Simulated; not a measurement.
## Geometry relaxation, with input and output: ZnO (part 1 of 2)

System: ZnO (8 atoms in the cell).
Method: DFT, PBEsol, plane waves, PAW, no spin polarisation.

The structure was built on a prototype by a generator.

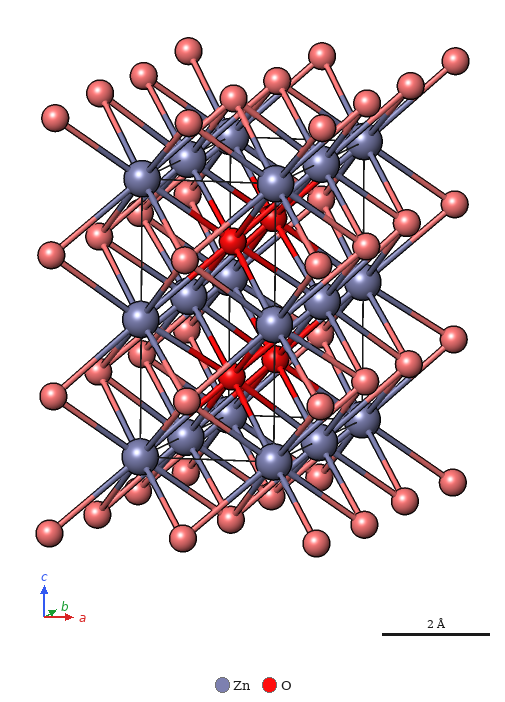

*The starting structure (ball-and-stick view of the cell of the calculation, set on other vectors, seen slightly off an axis; neighbours outside the cell are drawn fainter). An atom can appear more than once, as a periodic image.*

**Input**
```yaml
crystal:
  lattice:
    - [5.2954540655, 0.0408613521, 0.0550144158]
    - [0.0204306761, 2.6530056045, 0.0024013896]
    - [0.0550144158, 0.0048027793, 5.2308439819]
  atoms:
    - { symbol: Zn, position: [0.0001117755, -0.0008740006, 0.0004804672] }
    - { symbol: O, position: [0.2606764534, 0.517270273, 0.2472345054] }
    - { symbol: Zn, position: [-0.0046750534, 0.0126866675, 0.4961600593] }
    - { symbol: O, position: [0.2465540784, 0.5098468462, 0.7517619636] }
    - { symbol: Zn, position: [0.4933611139, -0.0066797096, 0.0053103243] }
    - { symbol: O, position: [0.7450701712, 0.513512737, 0.2540262075] }
    - { symbol: Zn, position: [0.5012030128, 0.019580076, 0.5056573865] }
    - { symbol: O, position: [0.7549994582, 0.4941148135, 0.7416602269] }
kpoints:
  mp_grid: { grid: [4, 6, 4] }
hamiltonian:
  xc: pbesol
scf:
  occupations: { method: fermi_dirac, width: 0.05 }
relax:
  f_tol: 0.01
  cell: {}
  max_steps: 120
output:
  write_density: true
  write_potential: true
  elf: true
  volumetric_format: npy
```

Run as:
```bash
dft run input.yaml --threads 2 --pin off --max-ram 2211MiB --backend cpu --events-out ev --progress --plain --runs-dir out
```

**What the program printed**
```
Engine: dft, x86_64-unknown-linux-gnu
Pseudopotentials: kind: paw
Pseudopotential: Zn, paw, valence charge 12, recommended cutoff 420 eV (normal), Zn.paw
Pseudopotential: O, paw, valence charge 6, recommended cutoff 420 eV (normal), O.paw
Functional definition: PBEsol
  exchange = pbesol_x
  correlation = pbesol_c
Crystal: 8 atoms, lattice volume = 73.475 Å³
Basis set: ecut = 420 eV, 1447 PW (Γ), exchange–correlation on 72×36×72 points (8 copies of the dense FFT grid, shifted against one another)
Bands: 44, of which v1, the nominal top of the filled ones, is band 36 counted from 1 (35 counted from 0)
Symmetry: 1 space group operations
Space group: P1 (ITA 1), of the structure as read, at distance tolerance 4.2e-5 Å
k-points: 52 of 96 (time reversal used)
Non-local potential: Zn, projectors of the file, l = 0: 2, l = 1: 2, l = 2: 3, l = 3: 1
Non-local potential: O, projectors of the file, l = 0: 2, l = 1: 2, l = 2: 1
PAW form: soft (Blöchl's): semilocal exchange-correlation on the pseudo side does not see the compensation charge
PAW frozen core: Zn, regenerated for the run's functional, and the local potential with it (the file was generated under x = pbe(κ = 0.804, μ = 0.2195149727645171), c = pbe(β = 0.06672455060314922))
PAW frozen core: O, regenerated for the run's functional, and the local potential with it (the file was generated under x = pbe(κ = 0.804, μ = 0.2195149727645171), c = pbe(β = 0.06672455060314922))
PAW one-centre angular grid: Zn, 590 points (default); XC on 64 Gauss nodes
PAW one-centre angular grid: O, 110 points (default); XC on 64 Gauss nodes
Initial density: superposition of atomic densities (neutral atoms: chi_scale 0, normalization atom), corrected by the library's trained network
Initial wavefunctions: pseudopotential atomic-orbital guess
Functional: x = pbesol(κ = 0.804, μ = 0.12345679012345678), c = pbesol(β = 0.046)
SCF iter   1: F=—  HF=-15363.057629 eV  |F-HF|=—  |Δ(HF+E_count)|=         —  Δρ=1.49e-2  dr2=1.22e-1  ethr=1.77e-3  ⟨swp⟩=6.2  Hψ=8826  notcnv=0
preconditioner: auto → Resta (q_TF=auto, 2.719 Å⁻¹)  ε∞=9.4  [insulator: Δε(μ)=0.787 eV  Ē_g=12.646 eV  σ=0.050 eV  W_gap=0.84  n_scr=30 (ndim 8)  ℏωp=36.8 eV  f_vac=0.000  D(μ)=0.39/eV (n_scr^D=0)  ε∞_Penn≈9.4]
SCF iter   2: F=—  HF=-15363.028978 eV  |F-HF|=—  |Δ(HF+E_count)|=   2.87e-2  Δρ=6.05e-3  dr2=2.59e-2  ethr=1.70e-4  ⟨swp⟩=3.0  Hψ=4779  notcnv=0  defer=182
SCF iter   3: F=—  HF=-15363.023377 eV  |F-HF|=—  |Δ(HF+E_count)|=   5.60e-3  Δρ=2.48e-3  dr2=2.09e-3  ethr=3.60e-5  ⟨swp⟩=2.2  Hψ=4102  notcnv=0  defer=182
SCF iter   4: F=—  HF=-15363.022309 eV  |F-HF|=—  |Δ(HF+E_count)|=   1.07e-3  Δρ=7.88e-4  dr2=2.27e-4  ethr=2.91e-6  ⟨swp⟩=2.0  Hψ=3559  notcnv=0  defer=182
SCF iter   5: F=—  HF=-15363.022252 eV  |F-HF|=—  |Δ(HF+E_count)|=   5.68e-5  Δρ=1.21e-4  dr2=1.25e-5  ethr=3.15e-7  ⟨swp⟩=2.1  Hψ=3984  notcnv=0  defer=182
SCF iter   6: F=—  HF=-15363.022165 eV  |F-HF|=—  |Δ(HF+E_count)|=   8.69e-5  Δρ=3.33e-5  dr2=5.79e-7  ethr=1.73e-8  ⟨swp⟩=2.0  Hψ=3871  notcnv=0  defer=182
SCF iter   7: F=-15363.022165 eV  HF=-15363.022165 eV  |F-HF|=1.98e-8  |Δ(HF+E_count)|=   1.74e-7  Δρ=7.25e-6  dr2=1.86e-8  ethr=1.39e-10  ⟨swp⟩=8.8  Hψ=16224  notcnv=0
SCF 1 converged in 7 iterations: F = -15363.022165 eV  dr2 = 1.86e-8
  greatest PAW one-centre occupation: 0.991 electrons in one spin orbital (limit 2), on the Zn atom at site 0 (counted from 0), in its partial waves of l = 2
relax step   1: F+E_penalty+E_count = -15363.02216459 eV  Δ(F+E_penalty+E_count) = +0.000e0 eV  max|allowed force component| = 5.257e-1 eV/Å  Δτ_max = 0.0000 Å  P = +1.912 GPa  Ω = 73.475 Å³  (7 SCF iters, dr2 threshold 1.00e-7 eV, accepted)
Crystal: 8 atoms, lattice volume = 73.846 Å³
Basis set: ecut = 420 eV, 1445 PW (Γ), exchange–correlation on 72×36×72 points (8 copies of the dense FFT grid, shifted against one another)
Initial density: handed on by an earlier stage of this run
Initial wavefunctions: those handed on with the density
iter 1 solved again at ethr=1.18e-5 eV; its pass at ethr=3.10e-3 eV (dr2=8.46e-3 eV) is discarded
SCF iter   1: F=—  HF=-15363.083173 eV  |F-HF|=—  |Δ(HF+E_count)|=         —  Δρ=4.45e-3  dr2=8.26e-3  ethr=1.18e-5  ⟨swp⟩=1.6  Hψ=10415  notcnv=0
preconditioner: auto → Resta (q_TF=auto, 2.717 Å⁻¹)  ε∞=9.4  [insulator: Δε(μ)=0.924 eV  Ē_g=12.645 eV  σ=0.050 eV  W_gap=0.92  n_scr=30 (ndim 8)  ℏωp=36.7 eV  f_vac=0.000  D(μ)=0.40/eV (n_scr^D=0)  ε∞_Penn≈9.4]
SCF iter   2: F=—  HF=-15363.080765 eV  |F-HF|=—  |Δ(HF+E_count)|=   2.41e-3  Δρ=2.27e-3  dr2=2.25e-3  ethr=1.15e-5  ⟨swp⟩=1.9  Hψ=3692  notcnv=0
SCF iter   3: F=—  HF=-15363.080017 eV  |F-HF|=—  |Δ(HF+E_count)|=   7.48e-4  Δρ=2.31e-4  dr2=2.22e-5  ethr=3.13e-6  ⟨swp⟩=2.0  Hψ=4130  notcnv=0
SCF iter   4: F=—  HF=-15363.079902 eV  |F-HF|=—  |Δ(HF+E_count)|=   1.15e-4  Δρ=1.82e-4  dr2=1.47e-5  ethr=3.09e-8  ⟨swp⟩=2.0  Hψ=3977  notcnv=0
iter 5 did not close the SCF: its close was put off for the readings that it lacked (scf_convergence_deferred on its scf_iter line)
SCF iter   5: F=-15363.079892 eV  HF=-15363.079892 eV  |F-HF|=3.88e-7  |Δ(HF+E_count)|=   9.76e-6  Δρ=3.52e-5  dr2=7.55e-7  ethr=2.05e-8  ⟨swp⟩=2.0  Hψ=3934  notcnv=0
SCF iter   6: F=-15363.079892 eV  HF=-15363.079892 eV  |F-HF|=5.59e-8  |Δ(HF+E_count)|=   6.87e-8  Δρ=7.98e-6  dr2=5.99e-8  ethr=1.05e-9  ⟨swp⟩=7.1  Hψ=16793  notcnv=0
SCF 2 converged in 6 iterations: F = -15363.079892 eV  dr2 = 5.99e-8
relax step   2: F+E_penalty+E_count = -15363.07989202 eV  Δ(F+E_penalty+E_count) = -5.773e-2 eV  max|allowed force component| = 3.144e-1 eV/Å  Δτ_max = 0.0379 Å  P = +0.759 GPa  Ω = 73.846 Å³  energy of the carried Pulay correction = -1.871e-3 eV  (6 SCF iters, dr2 threshold 8.00e-7 eV, accepted)
[... from here on the SCF iterations and repeated set-up lines of each step are left out, up to the last step ...]
SCF 3 converged in 7 iterations: F = -15363.478654 eV  dr2 = 3.17e-7
relax step   3: F+E_penalty+E_count = -15363.47865391 eV  Δ(F+E_penalty+E_count) = -3.988e-1 eV  max|allowed force component| = 1.171e0 eV/Å  Δτ_max = 0.2000 Å  P = +0.423 GPa  Ω = 74.460 Å³  energy of the carried Pulay correction = -4.952e-3 eV  (7 SCF iters, dr2 threshold 8.00e-7 eV, accepted)
SCF 4 converged in 7 iterations: F = -15364.252564 eV  dr2 = 4.04e-7
relax step   4: F+E_penalty+E_count = -15364.25256402 eV  Δ(F+E_penalty+E_count) = -7.739e-1 eV  max|allowed force component| = 1.003e0 eV/Å  Δτ_max = 0.1776 Å  P = -0.653 GPa  Ω = 75.819 Å³  energy of the carried Pulay correction = -1.167e-2 eV  (7 SCF iters, dr2 threshold 8.00e-7 eV, accepted)
SCF 5 converged in 9 iterations: F = -15365.487123 eV  dr2 = 6.03e-8
relax step   5: F+E_penalty+E_count = -15365.48712255 eV  Δ(F+E_penalty+E_count) = -1.235e0 eV  max|allowed force component| = 9.862e-1 eV/Å  Δτ_max = 0.2000 Å  P = -0.539 GPa  Ω = 77.094 Å³  energy of the carried Pulay correction = -1.788e-2 eV  (9 SCF iters, dr2 threshold 8.00e-7 eV, accepted)
SCF 6 converged in 8 iterations: F = -15366.395110 eV  dr2 = 2.46e-7
relax step   6: F+E_penalty+E_count = -15366.39511007 eV  Δ(F+E_penalty+E_count) = -9.080e-1 eV  max|allowed force component| = 1.038e0 eV/Å  Δτ_max = 0.1948 Å  P = +1.668 GPa  Ω = 77.197 Å³  energy of the carried Pulay correction = -1.837e-2 eV  (8 SCF iters, dr2 threshold 8.00e-7 eV, accepted)
SCF 7 converged in 8 iterations: F = -15367.104711 eV  dr2 = 1.94e-7
relax step   7: F+E_penalty+E_count = -15367.10471134 eV  Δ(F+E_penalty+E_count) = -7.096e-1 eV  max|allowed force component| = 5.799e-1 eV/Å  Δτ_max = 0.1865 Å  P = +0.381 GPa  Ω = 77.112 Å³  energy of the carried Pulay correction = -1.796e-2 eV  (8 SCF iters, dr2 threshold 8.00e-7 eV, accepted)
SCF 8 converged in 8 iterations: F = -15367.360702 eV  dr2 = 4.02e-7
relax step   8: F+E_penalty+E_count = -15367.36070239 eV  Δ(F+E_penalty+E_count) = -2.560e-1 eV  max|allowed force component| = 7.156e-2 eV/Å  Δτ_max = 0.1853 Å  P = -0.388 GPa  Ω = 76.433 Å³  energy of the carried Pulay correction = -1.467e-2 eV  (8 SCF iters, dr2 threshold 8.00e-7 eV, accepted)
SCF 9 converged in 6 iterations: F = -15367.364819 eV  dr2 = 1.40e-7
relax step   9: F+E_penalty+E_count = -15367.36481910 eV  Δ(F+E_penalty+E_count) = -4.117e-3 eV  max|allowed force component| = 5.097e-3 eV/Å  Δτ_max = 0.0230 Å  P = +0.162 GPa  Ω = 76.245 Å³  energy of the carried Pulay correction = -1.376e-2 eV  (6 SCF iters, dr2 threshold 8.00e-7 eV, accepted)
SCF 10 converged in 6 iterations: F = -15367.364603 eV  dr2 = 1.10e-10
relax step  10: F+E_penalty+E_count = -15367.36460284 eV  Δ(F+E_penalty+E_count) = +2.163e-4 eV  max|allowed force component| = 6.225e-4 eV/Å  Δτ_max = 0.0018 Å  P = -0.017 GPa  Ω = 76.300 Å³  energy of the carried Pulay correction = -1.403e-2 eV  (6 SCF iters, dr2 threshold 1.35e-7 eV, accepted)
SCF 11 converged in 8 iterations: F = -15367.579196 eV  dr2 = 6.47e-12
relax step  11: F+E_penalty+E_count = -15367.57919573 eV  Δ(F+E_penalty+E_count) = -2.146e-1 eV  max|allowed force component| = 6.549e-4 eV/Å  Δτ_max = 0.0000 Å  P = +3.353 GPa  Ω = 76.300 Å³  stress off target by 5.27e0 GPa  SCF on the basis re-selected at this cell (its energy is not comparable with the rows above)  (8 SCF iters)
SCF 12 converged in 6 iterations: F = -15367.609020 eV  dr2 = 1.28e-8
relax step  12: F+E_penalty+E_count = -15367.60902041 eV  Δ(F+E_penalty+E_count) = -2.982e-2 eV  max|allowed force component| = 7.035e-3 eV/Å  Δτ_max = 0.0007 Å  P = +0.461 GPa  Ω = 77.340 Å³  energy of the carried Pulay correction = -6.283e-3 eV  (6 SCF iters, dr2 threshold 8.00e-7 eV, accepted)
SCF 13 converged in 6 iterations: F = -15367.609134 eV  dr2 = 9.87e-10
relax step  13: F+E_penalty+E_count = -15367.60913390 eV  Δ(F+E_penalty+E_count) = -1.135e-4 eV  max|allowed force component| = 1.395e-3 eV/Å  Δτ_max = 0.0007 Å  P = -0.011 GPa  Ω = 77.516 Å³  energy of the carried Pulay correction = -7.364e-3 eV  (6 SCF iters, dr2 threshold 8.00e-7 eV, accepted)
SCF 14 converged in 6 iterations: F = -15367.609168 eV  dr2 = 2.46e-11
relax step  14: F+E_penalty+E_count = -15367.60916761 eV  Δ(F+E_penalty+E_count) = -3.371e-5 eV  max|allowed force component| = 6.547e-5 eV/Å  Δτ_max = 0.0001 Å  P = -0.000 GPa  Ω = 77.511 Å³  energy of the carried Pulay correction = -7.343e-3 eV  (6 SCF iters, accepted)
SCF 15 converged in 6 iterations: F = -15367.618349 eV  dr2 = 7.70e-11
relax step  15: F+E_penalty+E_count = -15367.61834946 eV  Δ(F+E_penalty+E_count) = -9.182e-3 eV  max|allowed force component| = 6.623e-5 eV/Å  Δτ_max = 0.0000 Å  P = +0.149 GPa  Ω = 77.511 Å³  stress off target by 3.00e-1 GPa  SCF on the basis re-selected at this cell (its energy is not comparable with the rows above)  (6 SCF iters)
SCF 16 converged in 6 iterations: F = -15367.618145 eV  dr2 = 5.19e-11
relax step  16: F+E_penalty+E_count = -15367.61814522 eV  Δ(F+E_penalty+E_count) = +2.042e-4 eV  max|allowed force component| = 2.757e-4 eV/Å  Δτ_max = 0.0000 Å  P = +0.002 GPa  Ω = 77.570 Å³  energy of the carried Pulay correction = -3.511e-4 eV  (6 SCF iters, dr2 threshold 2.26e-7 eV, accepted)
iter 1 solved again at ethr=7.66e-8 eV; its pass at ethr=3.10e-3 eV (dr2=5.51e-5 eV) is discarded
SCF iter   1: F=—  HF=-15367.618315 eV  |F-HF|=—  |Δ(HF+E_count)|=         —  Δρ=4.10e-4  dr2=2.70e-6  ethr=7.66e-8  ⟨swp⟩=3.0  Hψ=14707  notcnv=0
preconditioner: auto → Resta (q_TF=auto, 2.695 Å⁻¹)  ε∞=8.2  [insulator: Δε(μ)=0.874 eV  Ē_g=13.315 eV  σ=0.050 eV  W_gap=1.00  n_scr=30 (ndim 8)  ℏωp=35.8 eV  f_vac=0.000  D(μ)=0.00/eV (n_scr^D=0)  ε∞_Penn≈8.2]
SCF iter   2: F=—  HF=-15367.618466 eV  |F-HF|=—  |Δ(HF+E_count)|=   1.51e-4  Δρ=2.08e-4  dr2=6.96e-7  ethr=3.75e-9  ⟨swp⟩=1.0  Hψ=2292  notcnv=0
SCF iter   3: F=—  HF=-15367.618534 eV  |F-HF|=—  |Δ(HF+E_count)|=   6.84e-5  Δρ=3.91e-6  dr2=4.71e-9  ethr=9.67e-10  ⟨swp⟩=1.0  Hψ=2288  notcnv=0
SCF iter   4: F=—  HF=-15367.618534 eV  |F-HF|=—  |Δ(HF+E_count)|=   1.19e-9  Δρ=5.87e-7  dr2=1.39e-10  ethr=6.54e-12  ⟨swp⟩=2.0  Hψ=3980  notcnv=0
iter 5 did not close the SCF: its close was put off for the readings that it lacked (scf_convergence_deferred on its scf_iter line)
SCF iter   5: F=-15367.618534 eV  HF=-15367.618534 eV  |F-HF|=1.46e-11  |Δ(HF+E_count)|=  2.55e-11  Δρ=2.29e-7  dr2=1.27e-11  ethr=1.00e-12  ⟨swp⟩=2.6  Hψ=3811  notcnv=0
SCF iter   6: F=-15367.618534 eV  HF=-15367.618534 eV  |F-HF|=1.82e-12  |Δ(HF+E_count)|=  2.00e-11  Δρ=4.94e-8  dr2=1.12e-12  ethr=1.00e-12  ⟨swp⟩=4.3  Hψ=10550  notcnv=0
SCF 17 converged in 6 iterations: F = -15367.618534 eV  dr2 = 1.12e-12
relax step  17: F+E_penalty+E_count = -15367.61853434 eV  Δ(F+E_penalty+E_count) = -3.891e-4 eV  max|allowed force component| = 2.758e-4 eV/Å  Δτ_max = 0.0000 Å  P = +0.004 GPa  Ω = 77.570 Å³  stress off target by 2.23e-2 GPa  SCF on the basis re-selected at this cell (its energy is not comparable with the rows above)  (6 SCF iters)
```

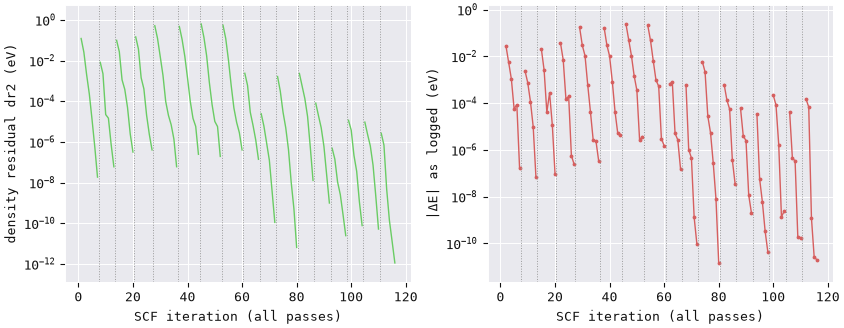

*Convergence of the self-consistent field: density residual dr2 and size of the energy change against the SCF iteration. The dotted lines part the SCF passes of the relaxation: geometry steps, rejected trials and re-solves on a re-selected basis.*

The 17 passes take 6 to 9 iterations each, 116 in all.

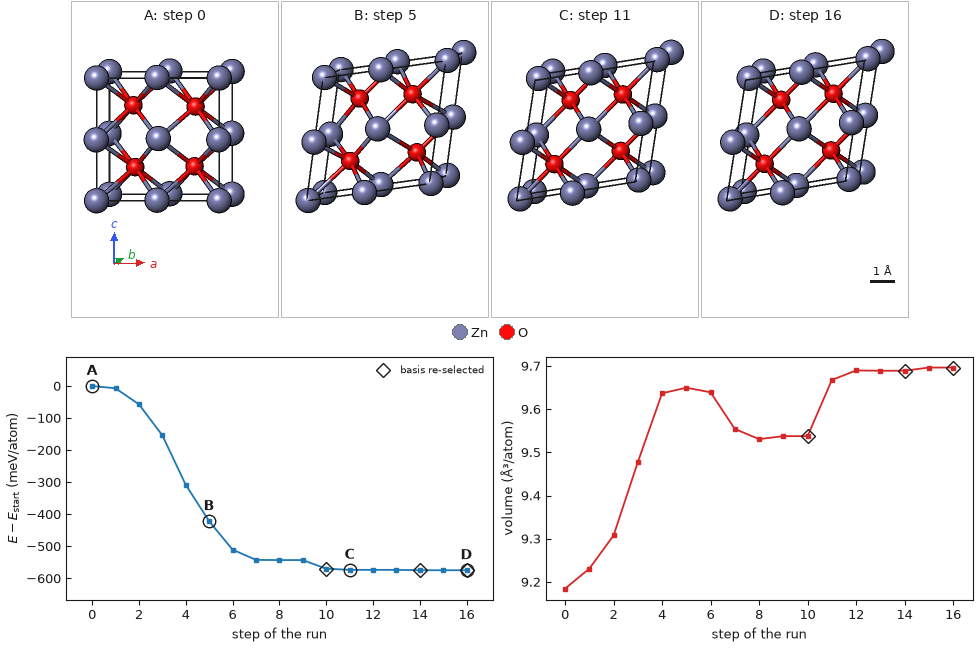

*Frames of the relaxation (ball-and-stick view of the cell of the calculation, seen slightly off an axis) above the curves, on which the letters mark them (the first geometry is step 0 here and step 1 in the log).*

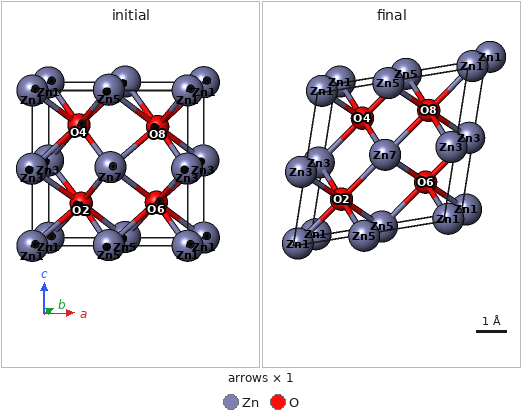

*Before (left) and after (right) the relaxation, at one scale (ball-and-stick view of the cell of the calculation, seen slightly off an axis). The black arrows give the displacements (without the part carried along by the change of the cell), at true length.*

O2 moves most relative to the cell: 0.79 Å. Largest moves by element: O 0.79 Å, Zn 0.78 Å. Cell: a 5.296 → 5.223 Å (−1.4 %), b 2.653 → 3.016 Å (+13.7 %), c 5.231 → 5.223 Å (−0.2 %), α 89.9° → 90.0°, β 88.8° → 70.5°, γ 89.1° → 90.0°. Volume +5.6 %. Among the contacts that change: Zn3–O6 2.266 → 3.693 Å, Zn1–O2 2.284 → 3.693 Å, Zn7–O8 2.298 → 3.693 Å, O2–Zn7 2.315 → 3.693 Å. Among the angles that change: Zn1–O2–Zn7 109.0° → 180.0°, O4–Zn3–O6 109.4° → 180.0°, Zn3–O6–Zn5 110.4° → 180.0°. The space group (tolerance 0.01 Å) goes from P1 (No. 1) to Fm-3m (No. 225). After 13 geometry steps the energy has fallen by 574 meV per atom. Largest force component: 0.53 eV/Å at the start, 0.00028 eV/Å at the end. The pressure goes from 1.91 to 0.00 GPa. 2 further SCFs at an unchanged geometry re-selected the plane-wave basis for the new cell. The energy change given includes the shifts at the re-selections in mid-walk, which come without any move. A last SCF at the same geometry on a re-selected plane-wave basis shifts the energy by next to nothing (0.0 meV per atom). (Atoms are counted from 1 in the order of the input.)

```
basis re-selected at this cell: Δ(F+E_penalty+E_count) = -3.891e-4 eV, ΔP = +0.001 GPa vs the last step (what re-selecting the basis moved, of the pressure what is left beyond the Pulay correction that the steps carried, after the strain that the cell walked since its last selection, with what the two solves' SCF thresholds leave and, on support functions, any second-order correction that the steps lacked; it is no measure of the basis error at this ecutwfc). This SCF's stress stands 2.23e-2 GPa from its target on what of the cell is left free (relax.cell.stress_tol is 5.00e-2 GPa) and its largest allowed force component is 2.76e-4 eV/Å (relax.f_tol is 1.00e-2 eV/Å): within both
SCF converged after 6 iterations
Free energy (F): -15367.618534 eV
Harris-Foulkes:  -15367.618534 eV  (|F-HF|=1.82e-12)
Internal energy: -15367.618523 eV  (E = F + TS)
E sigma→0 (E₀):  -15367.618529 eV
Entropy (-TS):   -0.000012 eV (-0.001 meV/atom)
Fermi energy:    10.582908 eV
--- Per-component energies (eV) ---
  E_band       = 323.472188
  E_kinetic    = 1224.866122
  E_local      = -6801.909216  (includes V_loc(G=0)·N_el)
  E_nonlocal   = 2684.089131
  E_hartree    = 2783.427103
  E_xc         = -830.965373
  E_vxc        = -580.668456  (∫ρ·V_xc dr)
  E_paw        = -7797.899236  (= ΣΔE_a)
  E_vpaw       = -1769.767208  (= ΣTr[D̂ρ^β])
  E_aug_tail   = 0.007515  (compensation charges beyond the density's cutoff)
  E_ewald      = -6632.565140
  E_core_change = 3.330571  (= ΣΔE_core)
  E_smearing   = -0.000012  (= −TS)
  E_closure    = -0.000000  (closes the sum)
  Σ components = -15367.618534   (vs F -15367.618534, Δ=0.00e0)
--- Forces (eV/Å), atoms counted from 1 ---
  atom   1  Zn     0.00002352     0.00009906     0.00003492
  atom   2  O     -0.00022555     0.00005065    -0.00015839
  atom   3  Zn    -0.00003133     0.00006644    -0.00020648
  atom   4  O      0.00006535     0.00001846     0.00026744
  atom   5  Zn    -0.00012266    -0.00006137    -0.00001980
  atom   6  O      0.00027577    -0.00005232     0.00009098
  atom   7  Zn     0.00006554    -0.00009070     0.00004439
  atom   8  O     -0.00005064    -0.00003018    -0.00005308
  max |Σ_I F_I| component: 4.11e-8 eV/Å
```

The PBEsol relaxation behind this (8 atoms in its input) took 47 s of wall time on 2 threads of AMD EPYC 9R45 (Zen 5), with a peak memory of 0.5 GiB. The host was shared, and the program was a development build.
